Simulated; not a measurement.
# Si64O defect cell: relaxing the atoms and nudged elastic band, part 3 of 3

The task, for Si64O defect cell: 3 runs in a chain (relaxing the atoms and nudged elastic band).

DFT PBE, scalar-relativistic, plane waves, PAW. The steps go on from the part before.

## (7) What the band shows

Images 0 and 8 are the ends. Energies count from image 0; the path length is the program's own measure over all atoms.

```
image  path (Å)  energy (eV)  Si45–O65 (Å)  Si40–O65 (Å)  Si8–Si40 (Å)  Si8–Si45 (Å)   O65 x y z (Å)  band force (eV/Å)
    0     0.000       0.0000          2.85          1.64          3.16          2.32  6.48 5.92 5.92                  -
    1     0.311       0.0896          2.65          1.64          3.11          2.33  6.56 5.82 5.82              0.008
    2     0.622       0.4555          2.39          1.66          3.01          2.37  6.63 5.71 5.71              0.007
    3     0.933       1.2561          2.13          1.73          2.87          2.50  6.69 5.58 5.58              0.012
   4*     1.244       2.1274          1.90          1.90          2.70          2.70  6.70 5.43 5.43              0.007
    5     1.555       1.2561          1.73          2.13          2.50          2.87  6.69 5.29 5.29              0.012
    6     1.866       0.4555          1.66          2.39          2.37          3.01  6.63 5.15 5.15              0.007
    7     2.177       0.0896          1.64          2.65          2.33          3.11  6.56 5.04 5.04              0.008
    8     2.488       0.0000          1.64          2.85          2.32          3.16  6.48 4.94 4.94                  -
```

The star marks the climbing image.

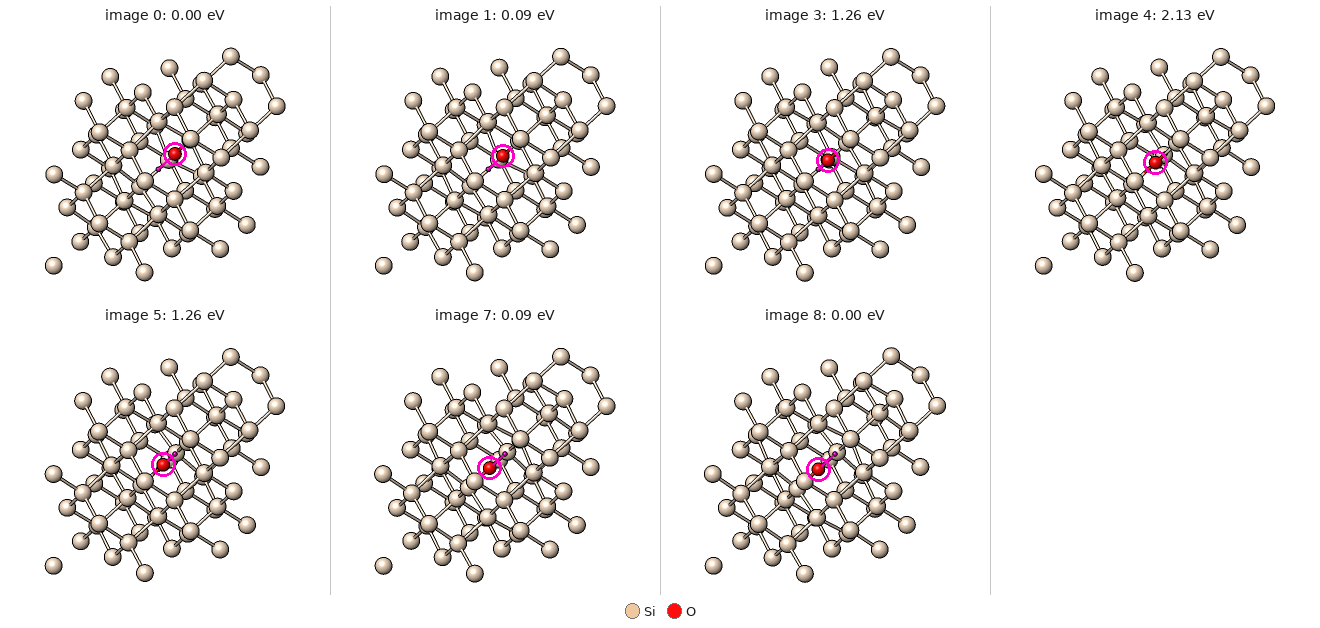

Snapshots along the band, viewed slightly off an axis. Ringed: O65. The magenta line is the track of the ringed atom over the whole band, with dots at its ends. Each atom of the cell is drawn once, at one copy chosen for all pictures, so bonds across the cell's faces may be missing; the others are paled. Sticks join atoms closer than a bonding distance in each image.

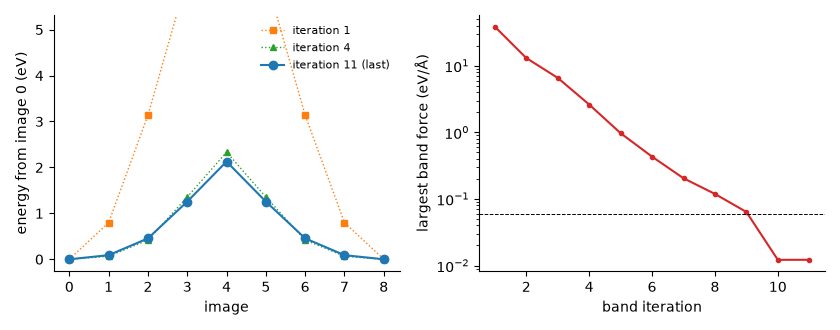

Left: energy of each image for early iterations and the last one (lines only join the points; early values far above the last band run off the scale). Right: the largest band force by iteration, with the threshold dashed.

The top of the band by iteration:

```
iteration  highest image above image 0 (eV)  largest band force (eV/Å)
        1                            7.6309                     38.598
        2                            3.6837                     13.060
        3                            2.8233                      6.573
        4                            2.3327                      2.616
        5                            2.1657                      0.970
        6                            2.1382                      0.431
        7                            2.1331                      0.204
        8                            2.1289                      0.119
        9                            2.1276                      0.064
       10                            2.1274                      0.012
       11                            2.1274                      0.012
```

Positions (Å) of images 0, 4, 8:

```xyz
65
Lattice="10.862 0.000 0.000 0.000 10.862 0.000 0.000 0.000 10.862" Properties=species:S:1:pos:R:3 pbc="T T T" image=0 dE=0.0000
Si   -0.005    0.005    0.005
Si    0.032    0.041    5.421
Si    0.032    5.421    0.041
Si   -0.014    5.439    5.439
Si    5.432   -0.026   -0.026
Si    5.424    0.006    5.431
Si    5.424    5.431    0.006
Si    5.234    5.179    5.179
Si   -0.020    2.714    2.714
Si   -0.022    2.729    8.124
Si   -0.022    8.124    2.729
Si    0.030    8.172    8.172
Si    5.382    2.595    2.595
Si    5.437    2.737    8.135
Si    5.437    8.135    2.737
Si    5.420    8.174    8.174
Si    2.697   -0.026    2.705
Si    2.726    0.011    8.141
Si    2.681    5.408    2.690
Si    2.705    5.433    8.141
Si    8.141    0.001    2.731
Si    8.150    0.027    8.158
Si    8.106    5.422    2.739
Si    8.256    5.478    8.282
Si    2.697    2.705   -0.026
Si    2.681    2.690    5.408
Si    2.726    8.141    0.011
Si    2.705    8.141    5.433
Si    8.141    2.731    0.001
Si    8.106    2.739    5.422
Si    8.150    8.158    0.027
Si    8.256    8.282    5.478
Si    1.350    1.359    1.359
Si    1.359    1.368    6.791
Si    1.359    6.791    1.368
Si    1.347    6.795    6.795
Si    6.803    1.300    1.300
Si    6.783    1.363    6.787
Si    6.783    6.787    1.363
Si    7.060    7.007    7.007
Si    1.329    4.072    4.072
Si    1.342    4.074    9.491
Si    1.342    9.491    4.074
Si    1.385    9.523    9.523
Si    6.722    3.918    3.918
Si    6.792    4.099    9.505
Si    6.792    9.505    4.099
Si    6.805    9.505    9.505
Si    4.049    1.329    4.057
Si    4.090    1.365    9.495
Si    4.005    6.781    4.025
Si    4.071    6.781    9.504
Si    9.488    1.375    4.090
Si    9.506    1.380    9.513
Si    9.468    6.792    4.107
Si    9.590    6.828    9.598
Si    4.049    4.057    1.329
Si    4.005    4.025    6.781
Si    4.090    9.495    1.365
Si    4.071    9.504    6.781
Si    9.488    4.090    1.375
Si    9.468    4.107    6.792
Si    9.506    9.513    1.380
Si    9.590    9.598    6.828
O     6.481    5.925    5.925
65
Lattice="10.862 0.000 0.000 0.000 10.862 0.000 0.000 0.000 10.862" Properties=species:S:1:pos:R:3 pbc="T T T" image=4 dE=2.1274
Si    0.003    0.000    0.000
Si   -0.007    0.000    5.431
Si   -0.007    5.431    0.000
Si   -0.012    5.431    5.431
Si    5.444    0.000    0.000
Si    5.427    0.000    5.431
Si    5.427    5.431    0.000
Si    4.988    5.431    5.431
Si    0.000    2.713    2.713
Si    0.006    2.697    8.165
Si    0.006    8.165    2.697
Si    0.000    8.149    8.149
Si    5.445    2.784    2.784
Si    5.448    2.706    8.156
Si    5.448    8.156    2.706
Si    5.445    8.078    8.078
Si    2.733    0.013    2.715
Si    2.733   -0.013    8.147
Si    2.670    5.427    2.678
Si    2.670    5.435    8.184
Si    8.136    0.008    2.708
Si    8.136   -0.008    8.154
Si    8.184    5.445    2.676
Si    8.184    5.417    8.186
Si    2.733    2.715    0.013
Si    2.670    2.678    5.427
Si    2.733    8.147   -0.013
Si    2.670    8.184    5.435
Si    8.136    2.708    0.008
Si    8.184    2.676    5.445
Si    8.136    8.154   -0.008
Si    8.184    8.186    5.417
Si    1.365    1.358    1.358
Si    1.345    1.329    6.801
Si    1.345    6.801    1.329
Si    1.346    6.786    6.786
Si    6.767    1.381    1.381
Si    6.790    1.348    6.786
Si    6.790    6.786    1.348
Si    6.920    6.766    6.766
Si    1.346    4.076    4.076
Si    1.345    4.061    9.533
Si    1.345    9.533    4.061
Si    1.365    9.504    9.504
Si    6.920    4.096    4.096
Si    6.790    4.076    9.514
Si    6.790    9.514    4.076
Si    6.767    9.481    9.481
Si    4.083    1.376    4.083
Si    4.080    1.352    9.510
Si    3.963    6.870    3.992
Si    4.083    6.779    9.486
Si    9.513    1.344    4.065
Si    9.492    1.349    9.513
Si    9.522    6.806    4.056
Si    9.513    6.797    9.518
Si    4.083    4.083    1.376
Si    3.963    3.992    6.870
Si    4.080    9.510    1.352
Si    4.083    9.486    6.779
Si    9.513    4.065    1.344
Si    9.522    4.056    6.806
Si    9.492    9.513    1.349
Si    9.513    9.518    6.797
O     6.700    5.431    5.431
65
Lattice="10.862 0.000 0.000 0.000 10.862 0.000 0.000 0.000 10.862" Properties=species:S:1:pos:R:3 pbc="T T T" image=8 dE=0.0000
Si   -0.005   -0.005   -0.005
Si    0.032   -0.041    5.441
Si    0.032    5.441   -0.041
Si   -0.014    5.423    5.423
Si    5.432    0.026    0.026
Si    5.424   -0.006    5.431
Si    5.424    5.431   -0.006
Si    5.234    5.683    5.683
Si    0.030    2.690    2.690
Si   -0.022    2.738    8.133
Si   -0.022    8.133    2.738
Si   -0.020    8.148    8.148
Si    5.420    2.688    2.688
Si    5.437    2.727    8.125
Si    5.437    8.125    2.727
Si    5.382    8.267    8.267
Si    2.726   -0.011    2.721
Si    2.697    0.026    8.157
Si    2.705    5.429    2.721
Si    2.681    5.454    8.172
Si    8.150   -0.027    2.704
Si    8.141   -0.001    8.131
Si    8.256    5.384    2.580
Si    8.106    5.440    8.123
Si    2.726    2.721   -0.011
Si    2.705    2.721    5.429
Si    2.697    8.157    0.026
Si    2.681    8.172    5.454
Si    8.150    2.704   -0.027
Si    8.256    2.580    5.384
Si    8.141    8.131   -0.001
Si    8.106    8.123    5.440
Si    1.385    1.339    1.339
Si    1.342    1.371    6.788
Si    1.342    6.788    1.371
Si    1.329    6.790    6.790
Si    6.805    1.357    1.357
Si    6.792    1.357    6.763
Si    6.792    6.763    1.357
Si    6.722    6.944    6.944
Si    1.347    4.067    4.067
Si    1.359    4.071    9.494
Si    1.359    9.494    4.071
Si    1.350    9.503    9.503
Si    7.060    3.855    3.855
Si    6.783    4.075    9.499
Si    6.783    9.499    4.075
Si    6.803    9.562    9.562
Si    4.071    1.358    4.081
Si    4.090    1.367    9.497
Si    4.005    6.837    4.081
Si    4.049    6.805    9.533
Si    9.590    1.264    4.034
Si    9.506    1.349    9.482
Si    9.468    6.755    4.070
Si    9.488    6.772    9.487
Si    4.071    4.081    1.358
Si    4.005    4.081    6.837
Si    4.090    9.497    1.367
Si    4.049    9.533    6.805
Si    9.590    4.034    1.264
Si    9.468    4.070    6.755
Si    9.506    9.482    1.349
Si    9.488    9.487    6.772
O     6.481    4.937    4.937
```

## (8) Summary of results

The summary covers parts 1 to 3.

```
step  energy above the lowest (eV)  gap on the mesh (eV)  time
   2                         0.000                  1.04  55 s
   3                         0.000                  1.04  63 s
```

| quantity | value |
| --- | --- |
| barrier forwards | 2.127 eV |
| barrier backwards | 2.127 eV |
| second end relative to first | 0.000 eV |
| highest image | 4 of 0 to 8, climbing |
| band iterations | 11 |
| lowest curvatures at the top | -33.39 and 0.22 eV/Å² |

**Reading.** The barrier from the first end is 2.13 eV, 82 times kT at 300 K; with a typical attempt rate of 10^13 per second that is roughly 10^-23 events a second. The two ends lie within 1 meV of each other. The test of curvatures at the top gave "unresolved", so the point may be no simple saddle.

These are semilocal Kohn-Sham gaps, which aren't the measured quantity. Such gaps usually fall short of the measured ones.

Wall times with 65 atoms in the input: PBE relaxation (2 runs), 55 to 63 s each; PBE path search, 14 min. They ran on 8 threads of Intel Xeon 6975P-C (Granite Rapids). Launch command: `dft run input.yaml --threads 8 --pin off --max-ram 18432MiB --backend cpu --events-out ev --progress --plain --runs-dir out`. Each time covers all that its run computed. The hosts were shared, and the program was a development build.
